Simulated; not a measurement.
**The 1T-SiS2 bilayer (AA) between two gates**

Aim: screening and gap of the neutral 1T-SiS2 bilayer (AA) between oppositely charged gates.

Method: plane-wave DFT, PBE-D3(BJ), built-in PAW.

**1. Starting point**

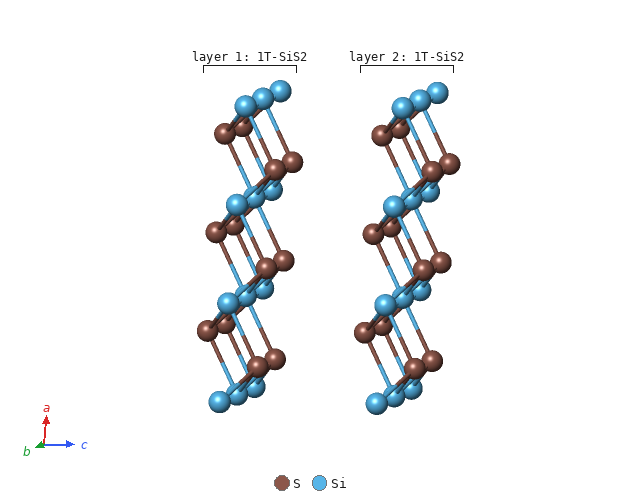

The starting structure, seen from the side, with the c axis across the page (sulfur brown, silicon blue). 3×2×1 cells are drawn. Some periodic images of atoms are drawn too.

The cell holds 6 atoms: 4 S and 2 Si. Cell: a = 3.300 Å, b = 3.300 Å, c = 44.178 Å, α = 90.0°, β = 90.0°, γ = 120.0°. Regions: layer 1: 1T-SiS2, 3 atoms (2 S and 1 Si); layer 2: 1T-SiS2, 3 atoms (2 S and 1 Si). Vacuum lies along c.

**2. Relaxing the slab**

The starting cell is a guess, so the in-plane lattice and the atoms are relaxed first, with the slab cut off from its images along the normal.

Input file input.yaml:

```yaml
crystal:
  lattice:
    - [3.3, 0.0, 0.0]
    - [-1.65, 2.8578838325, 0.0]
    - [0.0, 0.0, 44.1777087641]
  atoms:
    - { symbol: S, position: [0.6666666667, 0.3333333333, 0.4255539847] }
    - { symbol: Si, position: [0.0, 0.0, 0.4458001047] }
    - { symbol: S, position: [0.3333333333, 0.6666666667, 0.4660462246] }
    - { symbol: S, position: [0.6666666667, 0.3333333333, 0.5339537754] }
    - { symbol: Si, position: [0.0, 0.0, 0.5541998953] }
    - { symbol: S, position: [0.3333333333, 0.6666666667, 0.5744460153] }
  periodic: [true, true, false]
kpoints:
  mp_grid: { grid: [12, 12, 1] }
hamiltonian:
  xc: pbe
  dispersion: d3bj
scf:
  occupations: { method: fermi_dirac, width: 0.05 }
  convergence: { dr2_threshold: 1.0e-09 }
relax:
  f_tol: 0.004
  max_steps: 90
  cell: {}
output:
  write_potential: true
  write_density: true
  volumetric_format: npy
```

Started as:

```console
$ dft run input.yaml --threads 2 --pin off --max-ram 3072MiB --backend cpu --events-out ev --progress --plain --runs-dir out
```

Numbers of over 12 decimals in the logs are rounded to 6 here.

Output:

```text
Warning: relax.cell: scf.convergence.dr2_threshold = 1e-9 eV is looser than the 2.183243817e-10 eV advised for a relaxation that steers and ends on the stress (1e-10 eV for each atom of the cell: 6, times the square of relax.cell.stress_2d_tol = 0.05 N/m over 16.6 Å (the atoms' height at the walk's start and 5 Å past either face), 3.016e-2 GPa, over a crystal's default 0.05). What an SCF threshold leaves in a stress goes as its square root, and in the free energy as the threshold itself, and one threshold admits the most on a small cell: [figures from the program's tests cut] Set scf.convergence.dr2_threshold to 2.183243817e-10 eV or tighter. [rest of the remark cut]
Engine: dft, aarch64-unknown-linux-gnu
Pseudopotentials: kind: paw
Pseudopotential: S, paw, valence charge 6, recommended cutoff 420 eV (normal), S.paw
Pseudopotential: Si, paw, valence charge 4, recommended cutoff 420 eV (normal), Si.paw
Functional definition: PBE
  parameter kappa = 0.804
  parameter beta = 0.066725
  exchange = pbe_x(kappa = kappa, mu = beta*pi^2/3)
  correlation = pbe_c(beta = beta)
Crystal: 6 atoms, lattice volume = 416.641 Å³
Basis set: ecut = 420 eV, 8295 PW (Γ), exchange–correlation on 48×48×600 points (8 copies of the dense FFT grid, shifted against one another)
Bands: 22, of which v1, the nominal top of the filled ones, is band 16 counted from 1 (15 counted from 0)
Symmetry: 12 space group operations
Space group: P-3m1 (ITA 164), of the structure as read, at distance tolerance 7.5e-5 Å
k-points: 19 of 144
Non-local potential: S, projectors of the file, l = 0: 2, l = 1: 2, l = 2: 2
Non-local potential: Si, projectors of the file, l = 0: 2, l = 1: 2, l = 2: 2
PAW form: soft (Blöchl's): semilocal exchange-correlation on the pseudo side does not see the compensation charge
PAW one-centre angular grid: S, 110 points (default); XC on 64 Gauss nodes
PAW one-centre angular grid: Si, 110 points (default); XC on 64 Gauss nodes
Initial density: superposition of atomic densities (neutral atoms: chi_scale 0, normalization atom), corrected by the library's trained network
Initial wavefunctions: pseudopotential atomic-orbital guess
Functional: x = pbe(κ = 0.804, μ = 0.219515), c = pbe(β = 0.066725)
SCF iter   1: F=—  HF=-4879.261973 eV  |F-HF|=—  |Δ(HF+E_count)|=         —  Δρ=2.46e-3  dr2=2.76e-2  ethr=1.77e-3  ⟨swp⟩=16.5  Hψ=4776  notcnv=0
preconditioner: auto → Resta (q_TF=auto, 1.779 Å⁻¹)  ε∞=1.8  [insulator: Δε(μ)=0.726 eV  Ē_g=11.447 eV  σ=0.050 eV  W_gap=1.00  n_scr=24 (ndim 8)  ℏωp=10.3 eV  f_vac=0.758  D(μ)=0.00/eV (n_scr^D=0)  ε∞_Penn≈1.8  vacuum switching on, ρ_ref=9.5e-3 e/Å³]
SCF iter   2: F=—  HF=-4879.254434 eV  |F-HF|=—  |Δ(HF+E_count)|=   7.54e-3  Δρ=1.25e-3  dr2=1.02e-2  ethr=8.62e-5  ⟨swp⟩=4.2  Hψ=1387  notcnv=0  defer=24
SCF iter   3: F=—  HF=-4879.253957 eV  |F-HF|=—  |Δ(HF+E_count)|=   4.77e-4  Δρ=6.86e-4  dr2=4.09e-3  ethr=3.19e-5  ⟨swp⟩=3.1  Hψ=748  notcnv=0  defer=24
SCF iter   4: F=—  HF=-4879.254391 eV  |F-HF|=—  |Δ(HF+E_count)|=   4.34e-4  Δρ=1.69e-4  dr2=6.43e-5  ethr=1.28e-5  ⟨swp⟩=2.9  Hψ=685  notcnv=0  defer=24
SCF iter   5: F=—  HF=-4879.254426 eV  |F-HF|=—  |Δ(HF+E_count)|=   3.53e-5  Δρ=4.05e-5  dr2=6.84e-6  ethr=2.01e-7  ⟨swp⟩=3.3  Hψ=1030  notcnv=0  defer=24
SCF iter   6: F=—  HF=-4879.254429 eV  |F-HF|=—  |Δ(HF+E_count)|=   2.39e-6  Δρ=8.38e-6  dr2=5.55e-7  ethr=2.14e-8  ⟨swp⟩=3.5  Hψ=962  notcnv=0  defer=24
SCF iter   7: F=—  HF=-4879.254323 eV  |F-HF|=—  |Δ(HF+E_count)|=   1.05e-4  Δρ=1.97e-6  dr2=1.97e-8  ethr=1.73e-9  ⟨swp⟩=3.2  Hψ=892  notcnv=0  defer=24
SCF iter   8: F=—  HF=-4879.254323 eV  |F-HF|=—  |Δ(HF+E_count)|=   2.27e-8  Δρ=5.66e-7  dr2=1.57e-9  ethr=6.17e-11  ⟨swp⟩=3.6  Hψ=1047  notcnv=0  defer=24
SCF iter   9: F=-4879.254323 eV  HF=-4879.254323 eV  |F-HF|=2.27e-11  |Δ(HF+E_count)|=   1.10e-9  Δρ=1.03e-7  dr2=4.13e-11  ethr=3.13e-12  ⟨swp⟩=12.8  Hψ=3811  notcnv=0
SCF 1 converged in 9 iterations: F = -4879.254323 eV  dr2 = 4.13e-11
  greatest PAW one-centre occupation: 0.874 electrons in one spin orbital (limit 2), on the S atom at site 3 (counted from 0), in its partial waves of l = 0
relax step   1: F+E_penalty+E_count = -4879.25432348 eV  Δ(F+E_penalty+E_count) = +0.000e0 eV  max|allowed force component| = 6.327e0 eV/Å  Δτ_max = 0.0000 Å  P = +43.354 N/m  Ω = 416.641 Å³  fix = [c, alpha, beta]  reactions: c +0.000 N/m  (9 SCF iters, accepted)
Crystal: 6 atoms, lattice volume = 425.430 Å³
Basis set: ecut = 420 eV, 8439 PW (Γ), exchange–correlation on 48×48×600 points (8 copies of the dense FFT grid, shifted against one another)
Initial density: handed on by an earlier stage of this run
Initial wavefunctions: those handed on with the density
iter 1 solved again at ethr=2.39e-3 eV; its pass at ethr=3.10e-3 eV (dr2=7.66e-1 eV) is discarded
SCF iter   1: F=—  HF=-4883.336164 eV  |F-HF|=—  |Δ(HF+E_count)|=         —  Δρ=9.59e-3  dr2=7.43e-1  ethr=2.39e-3  ⟨swp⟩=1.3  Hψ=4180  notcnv=0
preconditioner: auto → Resta (q_TF=auto, 1.773 Å⁻¹)  ε∞=1.9  [insulator: Δε(μ)=0.448 eV  Ē_g=10.919 eV  σ=0.050 eV  W_gap=0.97  n_scr=24 (ndim 8)  ℏωp=10.2 eV  f_vac=0.749  D(μ)=0.03/eV (n_scr^D=0)  ε∞_Penn≈1.9  vacuum switching on, ρ_ref=8.6e-3 e/Å³]
SCF iter   2: F=—  HF=-4883.147703 eV  |F-HF|=—  |Δ(HF+E_count)|=   1.88e-1  Δρ=3.31e-3  dr2=2.87e-2  ethr=2.32e-3  ⟨swp⟩=3.7  Hψ=1099  notcnv=0  defer=7
preconditioner: auto → LDOS  [insulator: Δε(μ)=0.317 eV  Ē_g=10.918 eV  σ=0.050 eV  W_gap=0.91  n_scr=24 (ndim 8)  ℏωp=10.2 eV  f_vac=0.750  D(μ)=0.12/eV (n_scr^D=2)  ε∞_Penn≈1.9  β→1.0]
SCF iter   3: F=—  HF=-4883.143367 eV  |F-HF|=—  |Δ(HF+E_count)|=   4.34e-3  Δρ=1.03e-3  dr2=6.24e-3  ethr=8.98e-5  ⟨swp⟩=3.3  Hψ=1137  notcnv=0  defer=21
SCF iter   4: F=—  HF=-4883.143411 eV  |F-HF|=—  |Δ(HF+E_count)|=   4.40e-5  Δρ=5.30e-4  dr2=5.63e-3  ethr=1.95e-5  ⟨swp⟩=2.9  Hψ=810  notcnv=0  defer=21
SCF iter   5: F=—  HF=-4883.142457 eV  |F-HF|=—  |Δ(HF+E_count)|=   9.54e-4  Δρ=1.29e-4  dr2=1.86e-4  ethr=1.76e-5  ⟨swp⟩=2.9  Hψ=670  notcnv=0  defer=21
SCF iter   6: F=—  HF=-4883.142454 eV  |F-HF|=—  |Δ(HF+E_count)|=   3.08e-6  Δρ=2.33e-5  dr2=3.22e-6  ethr=5.82e-7  ⟨swp⟩=3.6  Hψ=975  notcnv=0  defer=21
SCF iter   7: F=—  HF=-4883.142252 eV  |F-HF|=—  |Δ(HF+E_count)|=   2.02e-4  Δρ=8.50e-6  dr2=4.11e-7  ethr=1.01e-8  ⟨swp⟩=3.5  Hψ=1005  notcnv=0  defer=20
SCF iter   8: F=—  HF=-4883.142252 eV  |F-HF|=—  |Δ(HF+E_count)|=   7.97e-9  Δρ=1.59e-6  dr2=1.27e-8  ethr=1.28e-9  ⟨swp⟩=3.1  Hψ=854  notcnv=0  defer=20
[...]
SCF iter   8: F=—  HF=-4884.538501 eV  |F-HF|=—  |Δ(HF+E_count)|=   9.46e-5  Δρ=1.89e-6  dr2=3.69e-8  ethr=8.15e-10  ⟨swp⟩=3.4  Hψ=1049  notcnv=0  defer=6
SCF iter   9: F=-4884.538501 eV  HF=-4884.538501 eV  |F-HF|=3.97e-10  |Δ(HF+E_count)|=  3.92e-10  Δρ=3.55e-7  dr2=4.53e-10  ethr=3.13e-12  ⟨swp⟩=11.1  Hψ=4249  notcnv=0
SCF 3 converged in 9 iterations: F = -4884.538501 eV  dr2 = 4.53e-10
  greatest PAW one-centre occupation: 0.869 electrons in one spin orbital (limit 2), on the S atom at site 3 (counted from 0), in its partial waves of l = 0
relax step   3: F+E_penalty+E_count = -4884.53850089 eV  Δ(F+E_penalty+E_count) = -1.396e0 eV  max|allowed force component| = 1.016e0 eV/Å  Δτ_max = 0.1944 Å  P = +1.432 N/m  Ω = 419.279 Å³  energy of the carried Pulay correction = -7.810e-5 eV  fix = [c, alpha, beta]  reactions: c +0.000 N/m  (9 SCF iters, accepted)
[...]
relax step   4: F+E_penalty+E_count = -4884.79694030 eV  Δ(F+E_penalty+E_count) = -2.584e-1 eV  max|allowed force component| = 2.430e-1 eV/Å  Δτ_max = 0.2000 Å  P = -0.441 N/m  Ω = 414.953 Å³  energy of the carried Pulay correction = +5.023e-5 eV  fix = [c, alpha, beta]  reactions: c -0.000 N/m  (9 SCF iters, accepted)
[...]
relax step   5: F+E_penalty+E_count = -4884.89989729 eV  Δ(F+E_penalty+E_count) = -1.030e-1 eV  max|allowed force component| = 7.682e-2 eV/Å  Δτ_max = 0.1944 Å  P = -0.501 N/m  Ω = 411.256 Å³  energy of the carried Pulay correction = +1.610e-4 eV  fix = [c, alpha, beta]  reactions: c -0.000 N/m  (10 SCF iters, accepted)
[...]
relax step   6: F+E_penalty+E_count = -4884.91633340 eV  Δ(F+E_penalty+E_count) = -1.644e-2 eV  max|allowed force component| = 6.845e-2 eV/Å  Δτ_max = 0.1159 Å  P = +0.636 N/m  Ω = 407.872 Å³  energy of the carried Pulay correction = +2.632e-4 eV  fix = [c, alpha, beta]  reactions: c +0.000 N/m  (10 SCF iters, accepted)
[...]
relax step   7: F+E_penalty+E_count = -4884.91753076 eV  Δ(F+E_penalty+E_count) = -1.197e-3 eV  max|allowed force component| = 1.251e-2 eV/Å  Δτ_max = 0.0205 Å  P = +0.063 N/m  Ω = 408.907 Å³  energy of the carried Pulay correction = +2.319e-4 eV  fix = [c, alpha, beta]  reactions: c +0.000 N/m  (10 SCF iters, accepted)
[...]
relax step   8: F+E_penalty+E_count = -4884.91758398 eV  Δ(F+E_penalty+E_count) = -5.322e-5 eV  max|allowed force component| = 4.846e-3 eV/Å  Δτ_max = 0.0066 Å  P = -0.019 N/m  Ω = 409.238 Å³  energy of the carried Pulay correction = +2.218e-4 eV  fix = [c, alpha, beta]  reactions: c -0.000 N/m  (7 SCF iters, accepted)
[...]
relax step   9: F+E_penalty+E_count = -4884.91759238 eV  Δ(F+E_penalty+E_count) = -8.402e-6 eV  max|allowed force component| = 2.090e-3 eV/Å  Δτ_max = 0.0016 Å  P = +0.002 N/m  Ω = 409.126 Å³  energy of the carried Pulay correction = +2.252e-4 eV  fix = [c, alpha, beta]  reactions: c +0.000 N/m  (6 SCF iters, accepted)
Initial wavefunctions: pseudopotential atomic-orbital guess (no wavefunctions were taken with the density)
iter 1 solved again at ethr=3.03e-7 eV; its pass at ethr=3.10e-3 eV (dr2=9.69e-5 eV) is discarded
SCF iter   1: F=—  HF=-4884.917734 eV  |F-HF|=—  |Δ(HF+E_count)|=         —  Δρ=4.00e-6  dr2=1.82e-8  ethr=3.03e-7  ⟨swp⟩=5.4  Hψ=6392  notcnv=0
eigensolver tolerance schedule: the retry pair's looser diagonalisation over-reported the residual by 5334.21 of it (diagonalisation noise at 1.09 of the residual, at the tolerance the schedule requests for it); recorded, not acted on — ethr = c·dr2/N_el stays at c = 1.0e-1
SCF iter   2: F=—  HF=-4884.917457 eV  |F-HF|=—  |Δ(HF+E_count)|=   2.77e-4  Δρ=2.13e-6  dr2=1.09e-8  ethr=5.67e-11  ⟨swp⟩=5.3  Hψ=1578  notcnv=0
SCF iter   3: F=—  HF=-4884.917457 eV  |F-HF|=—  |Δ(HF+E_count)|=   5.18e-9  Δρ=1.52e-6  dr2=1.52e-9  ethr=3.42e-11  ⟨swp⟩=2.7  Hψ=661  notcnv=0
SCF iter   4: F=-4884.917457 eV  HF=-4884.917457 eV  |F-HF|=7.00e-11  |Δ(HF+E_count)|=   9.87e-9  Δρ=2.38e-7  dr2=2.10e-10  ethr=3.13e-12  ⟨swp⟩=16.9  Hψ=4141  notcnv=0
SCF 10 converged in 4 iterations: F = -4884.917457 eV  dr2 = 2.10e-10
relax step  10: F+E_penalty+E_count = -4884.91745745 eV  Δ(F+E_penalty+E_count) = +1.349e-4 eV  max|allowed force component| = 2.073e-3 eV/Å  Δτ_max = 0.0000 Å  P = -0.007 N/m  Ω = 409.126 Å³  fix = [c, alpha, beta]  reactions: c -0.000 N/m  stress off target by 7.11e-3 N/m on what of the cell is left free  SCF on the basis re-selected at this cell (its energy is not comparable with the rows above)  (4 SCF iters)
basis re-selected at this cell: Δ(F+E_penalty+E_count) = +1.349e-4 eV, ΔP = -0.009 N/m vs the last step (what re-selecting the basis moved, of the pressure what is left beyond the Pulay correction that the steps carried, after the strain that the cell walked since its last selection, with what the two solves' SCF thresholds leave and, on support functions, any second-order correction that the steps lacked; it is no m [...]
SCF converged after 4 iterations
Free energy (F): -4884.917457 eV
Harris-Foulkes:  -4884.917457 eV  (|F-HF|=7.00e-11)
Internal energy: -4884.917457 eV  (E = F + TS)
E sigma→0 (E₀):  -4884.917457 eV
Entropy (-TS):   -0.000000 eV (-0.000 meV/atom)
Fermi energy:    -5.679328 eV
--- Per-component energies (eV) ---
  E_band       = -383.434601
  E_kinetic    = 519.825529
  E_local      = -74712.918917  (includes V_loc(G=0)·N_el)
  E_nonlocal   = 161.132677
  E_hartree    = 37061.019165
  E_xc         = -502.708456
  E_vxc        = -448.789859  (∫ρ·V_xc dr)
  E_paw        = -3426.491085  (= ΣΔE_a)
  E_vpaw       = -24.723141  (= ΣTr[D̂ρ^β])
  E_aug_tail   = 0.000017  (compensation charges beyond the density's cutoff)
  E_ewald      = 36017.013236
  E_disp       = -1.789622  (pairwise vdW)
  E_smearing   = -0.000000  (= −TS)
  E_closure    = -0.000000  (closes the sum)
  Σ components = -4884.917457   (vs F -4884.917457, Δ=0.00e0)
--- Forces (eV/Å), atoms counted from 1 ---
  atom   1  S      0.00000000     0.00000000     0.00181835
  atom   2  Si     0.00000000     0.00000000     0.00007164
  atom   3  S      0.00000000     0.00000000    -0.00207262
  atom   4  S      0.00000000     0.00000000     0.00207262
  atom   5  Si     0.00000000     0.00000000    -0.00007164
  atom   6  S      0.00000000     0.00000000    -0.00181835
  max |Σ_I F_I| component: 8.67e-19 eV/Å
--- 2D stress c σ (N/m, compression-positive) ---
       -0.007111       0.000000      -0.000000
        0.000000      -0.007111      -0.000000
       -0.000000      -0.000000      -0.000000
  P = ½ c Tr σ = -0.0071 N/m
--- Band table (eV; the first three rows and the last of 19) ---
  k-point 0: bands = [... 12 lower, -6.7655, -6.7655, -6.7562, -6.7562, -2.4409, -2.1518, -1.7773, -1.7484, ... 2 higher]
  k-point 1: bands = [... 12 lower, -6.9966, -6.8930, -6.4714, -6.4376, -2.1387, -2.0889, -1.4099, -1.2979, ... 2 higher]
  k-point 2: bands = [... 12 lower, -7.7566, -6.9509, -6.4480, -6.3888, -2.7633, -2.6215, -0.8664, -0.6738, ... 2 higher]
  k-point 18: bands = [... 12 lower, -7.7685, -7.7685, -7.3264, -7.3264, -3.5813, -3.0073, -0.2956, -0.2956, ... 2 higher]
  the weakly bound empty levels are not read free of the cell's end (no_gap_told)
--- Relaxed structure (9 steps of the walk, 9 accepted, 1 SCFs on fresh bases) ---
  F+E_penalty+E_count = -4884.91745745 eV   max|allowed force component| = 2.073e-3 eV/Å   (the final SCF, on the basis selected at the relaxed cell)
  cell:  # Å, volume = 409.1262 Å³
    - [3.270105, 0, 0]
    - [-1.635053, 2.831994, 0]
    - [0, 0, 44.1777087641]
  atoms:
    - { symbol: S, position: [0.666667, 0.333333, 0.404732] }
    - { symbol: Si, position: [-1.0965270286270992e-17, 0, 0.434734] }
    - { symbol: S, position: [0.333333, 0.666667, 0.464686] }
    - { symbol: S, position: [0.666667, 0.333333, 0.535314] }
    - { symbol: Si, position: [1.0965270286270992e-17, 0, 0.565266] }
    - { symbol: S, position: [0.333333, 0.666667, 0.595268] }
```

Run time: 2 min. Hardware: 2 threads of Arm Neoverse N1, shared host; peak memory 0.65 GiB.

The steps of the relaxation:

```
step  energy less that of the first step (eV)  largest force component (eV/Å)  volume (Å³)
   1                                   0.0000                          6.3270       416.64
   2                                  -3.8879                          3.5137       425.43
   3                                  -5.2842                          1.0156       419.28
   4                                  -5.5426                          0.2430       414.95
   5                                  -5.6456                          0.0768       411.26
   6                                  -5.6620                          0.0685       407.87
   7                                  -5.6632                          0.0125       408.91
   8                                  -5.6633                          0.0048       409.24
   9                                  -5.6633                          0.0021       409.13
 10*                                  -5.6631                          0.0021       409.13
```

Relaxation steps marked * repeat the geometry before them on a plane-wave basis chosen anew for their cell, so energy and pressure can jump there.

The run keeps the 12 symmetry operations that it works with, so distortions that break them were not tested.

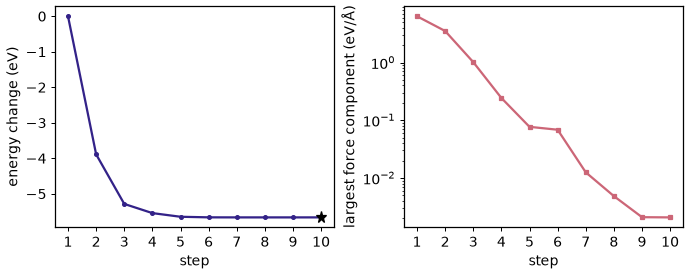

Energy and largest force along the relaxation. Stars mark steps on a basis chosen anew.

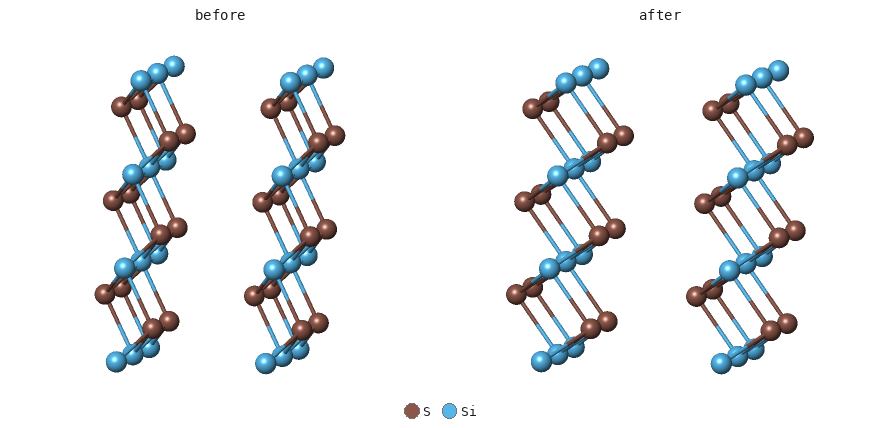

Before and after, at one scale.

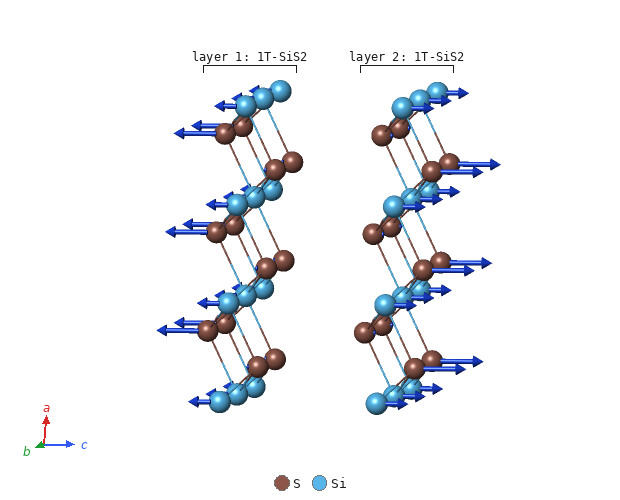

Displacements in the relaxation, exaggerated, measured against the changing cell; the longest in the cell stands for 0.92 Å. 3×2×1 cells are drawn. Some periodic images of atoms are drawn too.

```
cell as run  before  after  change
      a (Å)   3.300  3.270  -0.9 %
      b (Å)   3.300  3.270  -0.9 %
```

The atoms that moved most (Å, along periodic axes as changes of fractional coordinates times the final cell, across vacuum about the mean position):

```
atom     dx     dy      dz  length
  S1  0.000  0.000  -0.920   0.920
  S6  0.000  0.000   0.920   0.920
 Si2  0.000  0.000  -0.489   0.489
 Si5  0.000  0.000   0.489   0.489
  S4  0.000  0.000   0.060   0.060
  S3  0.000  0.000  -0.060   0.060
```

The relaxed structure:

```xyz
6
Lattice="3.2701 0.0000 0.0000 -1.6351 2.8320 0.0000 0.0000 0.0000 44.1777" Properties=species:S:1:pos:R:3
S     1.6351    0.9440   17.8801
Si    0.0000    0.0000   19.2055
S     0.0000    1.8880   20.5288
S     1.6351    0.9440   23.6489
Si    0.0000    0.0000   24.9722
S     0.0000    1.8880   26.2976
```

The lattice constant a goes from 3.300 to 3.270 Å.

[end of part 1 of 3]

[Logs are printed without paths, hosts, clocks, repeated set-up lines and the standing remarks that a program may print on its own settings, such as how far it seeks lower states.]

[Hosts, paths, dates, database ids (printed as entryN), source tags and the programs' standing remarks are cut or masked in the printed files.]

[Maps of the electrostatic potential energy from the program leave out the sawtooth potential of an applied field or a dipole correction, so their vacuum need not be flat; planar profiles and work functions include it.]
